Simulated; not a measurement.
**How many bands does the GW gap of AlN (4H polytype) (P6_3mc) need?**

Aim: see how the G0W0 gap of AlN (4H polytype) (P6_3mc) on PBE moves with empty bands and screening cutoff, and what each rung costs.

Calculated with an electronic-structure code; G0W0 on PBE, plane waves, PAW; PAW set soft_1.

## 1. Set-up

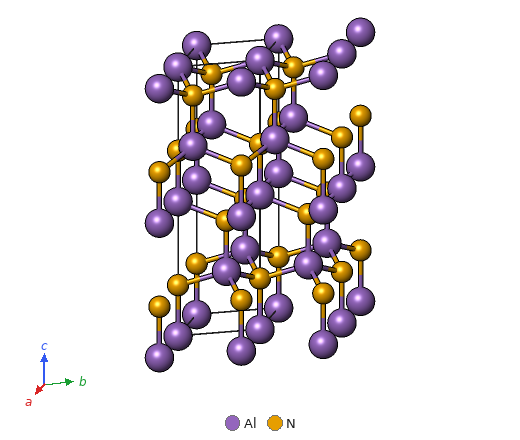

The cell as given, slightly off an axis (aluminium purple, nitrogen orange). 2×2×1 cells are drawn. Bonds to atoms that aren't drawn are left out. Some periodic images of atoms are drawn too.

Structure file:

```xyz
8
Lattice="3.1202 0.0000 0.0000 -1.5601 2.7022 0.0000 0.0000 0.0000 10.1102" Properties=species:S:1:pos:R:3 pbc="T T T"
Al    0.0000    0.0000   -0.0126
Al    0.0000    1.8015    2.5258
Al    0.0000    0.0000    5.0425
Al    1.5601    0.9007    7.5809
N     0.0000    0.0000    1.9029
N     0.0000    1.8015    4.4304
N     0.0000    0.0000    6.9580
N     1.5601    0.9007    9.4855
```

The structure was relaxed with PBE. The runs that relaxed it are not among those shown.

## 2. 41 empty bands, screening to 36 eV

G0W0 replaces the xc potential by the self-energy, built once from these orbitals. Only a window of levels is corrected, while the sums run over the empty bands that the input names. This step takes PAW set soft_1 files.

The input, input.yaml:

```yaml
crystal:
  lattice:
    - [3.1202290047, 0.0, 0.0]
    - [-1.5601145023, 2.7021975837, 0.0]
    - [0.0, 0.0, 10.1102215084]
  atoms:
    - { symbol: Al, position: [0.0, 0.0, -0.0012500118] }
    - { symbol: Al, position: [0.3333333333, 0.6666666667, 0.2498254965] }
    - { symbol: Al, position: [0.0, 0.0, 0.4987499882] }
    - { symbol: Al, position: [0.6666666667, 0.3333333333, 0.7498254965] }
    - { symbol: "N", position: [0.0, 0.0, 0.1882176634] }
    - { symbol: "N", position: [0.3333333333, 0.6666666667, 0.4382068519] }
    - { symbol: "N", position: [0.0, 0.0, 0.6882176634] }
    - { symbol: "N", position: [0.6666666667, 0.3333333333, 0.9382068519] }
kpoints:
  mp_grid: { grid: [6, 6, 2] }
hamiltonian:
  xc: pbe
  pseudopotentials: { kind: paw, paw: { folder: soft_1 } }
scf:
  occupations: { method: fixed }
gw:
  n_empty_bands: 41
  ecut_chi: 36
  qp_bands: [v2, c2]
  qp_kpoints: band_edges
  screening: { model: contour_deformation }
```

Launch:

```sh
> dft run input.yaml --threads 4 --pin off --max-ram 17510MiB --backend cpu --events-out ev --progress --plain --runs-dir out
```

Numbers of over 12 decimals in the logs are rounded to 6 here.

Log:

```text
Engine: dft, aarch64-unknown-linux-gnu
Pseudopotentials: kind: paw
Pseudopotential: Al, paw, valence charge 3, recommended cutoff 420 eV (normal), soft_1/Al.paw
Pseudopotential: N, paw, valence charge 5, recommended cutoff 420 eV (normal), soft_1/N.paw
Functional definition: PBE
  parameter kappa = 0.804
  parameter beta = 0.066725
  exchange = pbe_x(kappa = kappa, mu = beta*pi^2/3)
  correlation = pbe_c(beta = beta)
Crystal: 8 atoms, lattice volume = 85.244 Å³
Basis set: ecut = 420 eV, 1653 PW (Γ)
Bands: 24, of which v1, the nominal top of the filled ones, is band 16 counted from 1 (15 counted from 0)
Symmetry: 12 space group operations
Space group: P63mc (ITA 186), of the structure as read, at distance tolerance 4.4e-5 Å
k-points: 14 of 72
Non-local potential: Al, projectors of the file, l = 0: 2, l = 1: 2, l = 2: 1
Non-local potential: N, projectors of the file, l = 0: 2, l = 1: 2, l = 2: 1
PAW form: soft (Blöchl's): semilocal exchange-correlation on the pseudo side does not see the compensation charge
PAW one-centre angular grid: Al, 110 points (default); XC on 64 Gauss nodes
PAW one-centre angular grid: N, 110 points (default); XC on 64 Gauss nodes
Initial density: superposition of atomic densities (chi_scale 0.1, normalization cell, long waves kept (reshape's long-wave potential 0.00 eV rms))
Initial wavefunctions: pseudopotential atomic-orbital guess
Functional: x = pbe(κ = 0.804, μ = 0.219515), c = pbe(β = 0.066725)
SCF iter   1: F=—  HF=-3702.560461 eV  |F-HF|=—  |Δ(HF+E_count)|=         —  Δρ=1.35e-1  dr2=1.93e1  ethr=3.10e-3  ⟨swp⟩=4.4  Hψ=1397  notcnv=0  defer=82
preconditioner: auto → none  [insulator: Δε(μ)=5.254 eV  Ē_g=14.145 eV  n_scr=6 (ndim 8)  ℏωp=22.8 eV  f_vac=0.000  ε∞_Penn≈3.6]
SCF iter   2: F=—  HF=-3697.833567 eV  |F-HF|=—  |Δ(HF+E_count)|=    4.73e0  Δρ=7.73e-2  dr2=3.09e0  ethr=3.10e-3  ⟨swp⟩=3.1  Hψ=872  notcnv=0  defer=78
SCF iter   3: F=—  HF=-3696.970677 eV  |F-HF|=—  |Δ(HF+E_count)|=   8.63e-1  Δρ=2.31e-2  dr2=2.32e-1  ethr=3.10e-3  ⟨swp⟩=2.0  Hψ=695  notcnv=0  defer=78
SCF iter   4: F=—  HF=-3696.946061 eV  |F-HF|=—  |Δ(HF+E_count)|=   2.46e-2  Δρ=1.62e-3  dr2=1.51e-3  ethr=7.26e-4  ⟨swp⟩=2.0  Hψ=320  notcnv=0  defer=84
SCF iter   5: F=—  HF=-3696.945678 eV  |F-HF|=—  |Δ(HF+E_count)|=   3.84e-4  Δρ=8.25e-4  dr2=2.99e-4  ethr=4.72e-6  ⟨swp⟩=2.0  Hψ=504  notcnv=0  defer=84
SCF iter   6: F=—  HF=-3696.945605 eV  |F-HF|=—  |Δ(HF+E_count)|=   7.26e-5  Δρ=3.09e-4  dr2=2.98e-5  ethr=9.34e-7  ⟨swp⟩=2.1  Hψ=463  notcnv=0  defer=79
SCF iter   7: F=—  HF=-3696.945617 eV  |F-HF|=—  |Δ(HF+E_count)|=   1.22e-5  Δρ=6.58e-5  dr2=5.84e-6  ethr=9.30e-8  ⟨swp⟩=2.0  Hψ=504  notcnv=0  defer=46
SCF iter   8: F=—  HF=-3696.945617 eV  |F-HF|=—  |Δ(HF+E_count)|=   5.74e-7  Δρ=1.64e-5  dr2=1.03e-7  ethr=1.83e-8  ⟨swp⟩=2.0  Hψ=450  notcnv=0  defer=46
SCF iter   9: F=-3696.945617 eV  HF=-3696.945617 eV  |F-HF|=6.95e-10  |Δ(HF+E_count)|=   1.21e-7  Δρ=2.30e-6  dr2=3.13e-9  ethr=3.13e-10  ⟨swp⟩=9.5  Hψ=1484  notcnv=0
SCF 1 converged in 9 iterations: F = -3696.945617 eV  dr2 = 3.13e-9
  greatest PAW one-centre occupation: 0.788 electrons in one spin orbital (limit 2), on the N atom at site 7 (counted from 0), in its partial waves of l = 0
NSCF: frozen V_eff on 14 k-points
G₀W₀ screening: q 1/14
[... further progress lines ...]
SCF converged after 9 iterations
Free energy (F): -3696.945617 eV
Harris-Foulkes:  -3696.945617 eV  (|F-HF|=6.95e-10)
Internal energy: -3696.945617 eV  (E = F + TS)
E sigma→0 (E₀):  -3696.945617 eV
Fermi energy:    6.816689 eV
--- Per-component energies (eV) ---
  E_band       = 55.213223
  E_kinetic    = 623.252455
  E_local      = -846.945539  (includes V_loc(G=0)·N_el)
  E_nonlocal   = 177.770837
  E_hartree    = 311.835636
  E_xc         = -395.199664
  E_vxc        = -426.643726  (∫ρ·V_xc dr)
  E_paw        = -2390.999557  (= ΣΔE_a)
  E_vpaw       = -95.895380  (= ΣTr[D̂ρ^β])
  E_aug_tail   = 0.003493  (compensation charges beyond the density's cutoff)
  E_ewald      = -1176.663278
  E_smearing   = -0.000000  (= −TS)
  E_closure    = 0.000000  (closes the sum)
  Σ components = -3696.945617   (vs F -3696.945617, Δ=0.00e0)
--- Band table (eV; the first three rows and the last of 14) ---
  k-point 0: bands = [... 12 lower, 6.4740, 6.7284, 6.7284, 6.8167, 10.8232, 12.9699, 13.2506, 13.6774, ... 4 higher]
  k-point 1: bands = [... 12 lower, 6.6431, 6.6431, 6.6431, 6.6431, 11.7815, 11.7815, 13.6575, 13.6575, ... 4 higher]
  k-point 2: bands = [... 12 lower, 6.1682, 6.2058, 6.6530, 6.6760, 12.1379, 13.3229, 13.6612, 14.7705, ... 4 higher]
  k-point 13: bands = [... 12 lower, 5.4161, 5.4161, 5.5604, 5.5604, 12.4155, 12.4155, 14.3742, 14.3742, ... 4 higher]
--- G₀W₀: contour deformation, 5 samples at zero and on the imaginary axis and 1 off it, 72 q-points, 41 empty bands' worth ---
  eigenvalues of the whole cell's RPA ε∞ on this k-mesh (on a slab, of 1 + 4πα/V) = 4.4455, 4.4455, 4.5202; static W/v taken at q = 0 is 0.223889
  bands read: the sum over 57 bands ends inside a degenerate multiplet in 7 slots, whose members it reads at an even weight; the widest, k=1: bands 57 to 58 (counted from 1) at 1/2 each
  gw.qp_kpoints: band_edges: 11 of 14 stored k-points solved, in 1 pass; an edge of the gap read off the rows below is read off those points alone
    valence top: of the k-points left out ik 11 came nearest to being solved in a further pass, in band 15 (counted from 1, as in the quasiparticle table): it holds the edge there only if its correction is more favourable than any solved in that band by at least 0.840 eV; those differ by 0.271 eV
    conduction bottom: of the k-points left out ik 10 came nearest to being solved in a further pass, in band 17 (counted from 1, as in the quasiparticle table): it holds the edge there only if its correction is more favourable than any solved in that band by at least 1.046 eV; those differ by 0.429 eV
    ik  band        ε_KS         Σx   Σc(E_QP)       V_xc       Z   E_QP_lin       E_QP  E_QP is
     0    15      6.7284   -21.6336     3.9166   -17.6203  0.7933     6.6317     6.6318  root
     0    16      6.8167   -21.6190     3.8726   -17.6671  0.7938     6.7374     6.7375  root
     0    17     10.8232    -9.8066    -3.4905   -14.3866  0.8272    11.9218    11.9127  root
     0    18     12.9699    -9.4407    -3.7588   -14.6281  0.8164    14.4186    14.3985  root
     1    15      6.6431   -21.6340     3.9395   -17.5806  0.7926     6.5290     6.5292  root
     1    16      6.6431   -21.6340     3.9395   -17.5806  0.7926     6.5290     6.5292  root
     1    17     11.7815   -10.2032    -3.4416   -14.9244  0.8209    13.0747    13.0610  root
     1    18     11.7815   -10.2032    -3.4416   -14.9244  0.8209    13.0747    13.0610  root
     2    15      6.6530   -21.7082     3.9480   -17.6538  0.7926     6.5465     6.5467  root
     2    16      6.6760   -21.6046     3.9078   -17.5901  0.7928     6.5691     6.5693  root
     2    17     12.1379   -10.1814    -3.4792   -15.0043  0.8188    13.4974    13.4817  root
     2    18     13.3229    -8.5025    -3.7873   -13.7241  0.8133    14.7790    14.7571  root
     3    15      6.5100   -21.6380     3.9689   -17.5318  0.7917     6.3726     6.3728  root
     3    16      6.5100   -21.6380     3.9689   -17.5318  0.7917     6.3726     6.3728  root
     3    17     12.5986    -9.7946    -3.5695   -14.7662  0.8163    14.0192    14.0008  root
     3    18     12.5986    -9.7946    -3.5695   -14.7662  0.8163    14.0192    14.0008  root
     4    15      6.2297   -21.3798     3.9668   -17.2209  0.7900     6.0372     6.0375  root
     4    16      6.3924   -21.6766     4.0021   -17.5180  0.7908     6.2356     6.2360  root
     4    17     11.8284    -6.3934    -3.5754   -11.0750  0.8283    12.9450    12.9346  root
     4    18     12.1665    -6.6271    -3.6064   -11.4009  0.8275    13.3457    13.3339  root
     5    15      6.1839   -21.5476     4.0253   -17.3218  0.7894     5.9831     5.9835  root
     5    16      6.1839   -21.5476     4.0253   -17.3218  0.7894     5.9831     5.9835  root
     5    17     12.1188    -6.6560    -3.5913   -11.4109  0.8262    13.2942    13.2823  root
     5    18     12.1188    -6.6560    -3.5913   -11.4109  0.8262    13.2942    13.2823  root
[...]
9    15      6.3401   -21.5648     3.9801   -17.4133  0.7906     6.1685     6.1688  root
     9    16      6.3401   -21.5648     3.9801   -17.4133  0.7906     6.1685     6.1688  root
     9    17     13.1771    -7.8610    -3.7429   -12.9899  0.8152    14.5832    14.5631  root
     9    18     13.1771    -7.8610    -3.7429   -12.9899  0.8152    14.5832    14.5631  root
    12    15      5.3508   -20.7830     4.0468   -16.3686  0.7844     4.9815     4.9831  root
    12    16      6.0732   -21.5876     4.0220   -17.3619  0.7885     5.8691     5.8696  root
    12    17     12.6575    -6.2573    -3.6181   -11.0925  0.8229    13.8886    13.8746  root
    12    18     12.6575    -6.2573    -3.6181   -11.0925  0.8229    13.8886    13.8746  root
```

Elapsed: 12 s, on 4 threads of Arm Neoverse V1, shared host; peak memory 0.37 GiB; 37 s of CPU time.

In the SCF lines HF is the Harris–Foulkes energy and dr2 the Hartree energy of the density residual, in eV; the loop may stop once dr2 is under the threshold and the program's other checks hold. Hψ counts applications of the Hamiltonian.

This step gave:

```yaml
bands_summed: 57
rpa_eps_infinity_on_this_mesh_eigenvalues: 4.446, 4.446, 4.520
plane_waves_in_the_screening_matrix: 51
q_points_in_the_mesh: 72
g0w0_gap_on_the_mesh: 5.065 eV
k_of_the_valence_top: 0, 0, 0
k_of_the_conduction_bottom: 0, -0.5, 0
starting_gap_on_the_mesh: 4.007 eV
z_at_the_valence_top: 0.7938
z_at_the_conduction_bottom: 0.8338
least_direct_g0w0_gap_on_the_computed_points: 5.175 eV
```

The gap on the mesh goes from 4.01 eV to 5.06 eV, a correction of +1.06 eV. Between the two edge states, bare exchange in place of the xc potential would open the gap by 8.37 eV, and correlation takes back 7.32 eV.

## 3. 118 empty bands, screening to 72 eV

Bands and screening cutoff are moved together, since each hides the error of the other.

input.yaml, as its differences from that of step 2:

```diff
@@ -22,4 +22,4 @@
 gw:
-  n_empty_bands: 41
-  ecut_chi: 36
+  n_empty_bands: 118
+  ecut_chi: 72
   qp_bands: [v2, c2]
```

Log:

```text
[...]
Crystal: 8 atoms, lattice volume = 85.244 Å³
Basis set: ecut = 420 eV, 1653 PW (Γ)
Bands: 24, of which v1, the nominal top of the filled ones, is band 16 counted from 1 (15 counted from 0)
Symmetry: 12 space group operations
[...]
k-points: 14 of 72
[...]
SCF iter   1: F=—  HF=-3702.560461 eV  |F-HF|=—  |Δ(HF+E_count)|=         —  Δρ=1.35e-1  dr2=1.93e1  ethr=3.10e-3  ⟨swp⟩=4.4  Hψ=1397  notcnv=0  defer=82
[...]
SCF iter   9: F=-3696.945617 eV  HF=-3696.945617 eV  |F-HF|=6.95e-10  |Δ(HF+E_count)|=   1.21e-7  Δρ=2.30e-6  dr2=3.13e-9  ethr=3.13e-10  ⟨swp⟩=9.5  Hψ=1484  notcnv=0
SCF 1 converged in 9 iterations: F = -3696.945617 eV  dr2 = 3.13e-9
[...]
NSCF: frozen V_eff on 14 k-points
G₀W₀ screening: q 1/14
[... further progress lines ...]
SCF converged after 9 iterations
Free energy (F): -3696.945617 eV
[...]
Internal energy: -3696.945617 eV  (E = F + TS)
E sigma→0 (E₀):  -3696.945617 eV
Fermi energy:    6.816689 eV
[...]
--- Band table (eV; the first three rows and the last of 14) ---
  k-point 0: bands = [... 12 lower, 6.4740, 6.7284, 6.7284, 6.8167, 10.8232, 12.9699, 13.2506, 13.6774, ... 4 higher]
  k-point 1: bands = [... 12 lower, 6.6431, 6.6431, 6.6431, 6.6431, 11.7815, 11.7815, 13.6575, 13.6575, ... 4 higher]
  k-point 2: bands = [... 12 lower, 6.1682, 6.2058, 6.6530, 6.6760, 12.1379, 13.3229, 13.6612, 14.7705, ... 4 higher]
  k-point 13: bands = [... 12 lower, 5.4161, 5.4161, 5.5604, 5.5604, 12.4155, 12.4155, 14.3742, 14.3742, ... 4 higher]
[...]
0    15      6.7284   -21.6336     3.5575   -17.6203  0.7838     6.2707     6.2727  root
     0    16      6.8167   -21.6190     3.5151   -17.6671  0.7840     6.3782     6.3800  root
     0    17     10.8232    -9.8066    -3.6828   -14.3866  0.8187    11.7262    11.7204  root
     0    18     12.9699    -9.4407    -4.0860   -14.6281  0.8077    14.0825    14.0713  root
     1    15      6.6431   -21.6340     3.5809   -17.5806  0.7833     6.1684     6.1705  root
     1    16      6.6431   -21.6340     3.5809   -17.5806  0.7833     6.1684     6.1705  root
     1    17     11.7815   -10.2032    -3.7056   -14.9244  0.8118    12.8051    12.7971  root
     1    18     11.7815   -10.2032    -3.7056   -14.9244  0.8118    12.8051    12.7971  root
[...]
12    15      5.3508   -20.7830     3.7100   -16.3686  0.7776     4.6407     4.6464  root
    12    16      6.0732   -21.5876     3.6665   -17.3619  0.7801     5.5108     5.5141  root
    12    17     12.6575    -6.2573    -4.0361   -11.0925  0.8167    13.4623    13.4566  root
    12    18     12.6575    -6.2573    -4.0361   -11.0925  0.8167    13.4623    13.4566  root
```

Elapsed: 60 s, on 4 threads; peak memory 0.59 GiB.

Numbers from this step:

```yaml
bands_summed: 134
rpa_eps_infinity_on_this_mesh_eigenvalues: 4.417, 4.417, 4.513
plane_waves_in_the_screening_matrix: 109
q_points_in_the_mesh: 72
g0w0_gap_on_the_mesh: 5.073 eV
k_of_the_valence_top: 0, 0, 0
k_of_the_conduction_bottom: 0, -0.5, 0
starting_gap_on_the_mesh: 4.007 eV
z_at_the_valence_top: 0.7840
z_at_the_conduction_bottom: 0.8291
least_direct_g0w0_gap_on_the_computed_points: 5.340 eV
```

Against the run with 6×6×2 mesh, 41 empty bands, screening to 36 eV, PAW set soft_1 files, the gap moves by +0.008 eV.

## 4. 254 empty bands, screening to 120 eV

input.yaml, as its differences from that of step 3:

```diff
@@ -22,4 +22,4 @@
 gw:
-  n_empty_bands: 118
-  ecut_chi: 72
+  n_empty_bands: 254
+  ecut_chi: 120.0
   qp_bands: [v2, c2]
```

Log:

```text
[...]
Crystal: 8 atoms, lattice volume = 85.244 Å³
Basis set: ecut = 420 eV, 1653 PW (Γ)
Bands: 24, of which v1, the nominal top of the filled ones, is band 16 counted from 1 (15 counted from 0)
Symmetry: 12 space group operations
[...]
k-points: 14 of 72
[...]
1    18     11.7815   -10.2032    -3.8799   -14.9244  0.8079    12.6280    12.6227  root
[...]
12    15      5.3508   -20.7830     3.4309   -16.3686  0.7739     4.3558     4.3672  root
    12    16      6.0732   -21.5876     3.3521   -17.3619  0.7757     5.1915     5.1997  root
    12    17     12.6575    -6.2573    -4.2074   -11.0925  0.8157    13.2887    13.2853  root
    12    18     12.6575    -6.2573    -4.2074   -11.0925  0.8157    13.2887    13.2853  root
[key lines of the parts left out:]
SCF converged after 9 iterations
Free energy (F): -3696.945617 eV
Fermi energy:    6.816689 eV
```

Elapsed: 86 s, on 4 threads; peak memory 1.2 GiB; 5.6 min of CPU time.

Numbers from this step:

```
bands summed                                 : 270
RPA ε∞ on this mesh (eigenvalues)            : 4.347, 4.347, 4.421
plane waves in the screening matrix          : 265
G0W0 gap on the mesh                         : 5.296 eV
k of the valence top                         : 0, 0, 0
k of the conduction bottom                   : 0, -0.5, 0
starting gap on the mesh                     : 4.007 eV
least direct G0W0 gap on the computed points : 5.560 eV
```

Against the run with 6×6×2 mesh, 118 empty bands, screening to 72 eV, PAW set soft_1 files, the gap moves by +0.22 eV.

(Part 1 of 2 ends here.)

[Paths, hosts, dates, memory and timing lines, banners, echoed tables and standing remarks are left out of the program output.]

[Logs are printed without paths, hosts, clocks, repeated set-up lines and the standing remarks that a program may print on its own settings, such as how far it seeks lower states.]

[Runs of the session that timed out or met a known fault of the program may be left out.]

[Cells called generated may have been cut or substituted from an entry of the Crystallography Open Database or the Materials Project.]

[Hosts, paths, dates, database ids (printed as entryN), source tags and the programs' standing remarks are cut or masked in the printed files.]
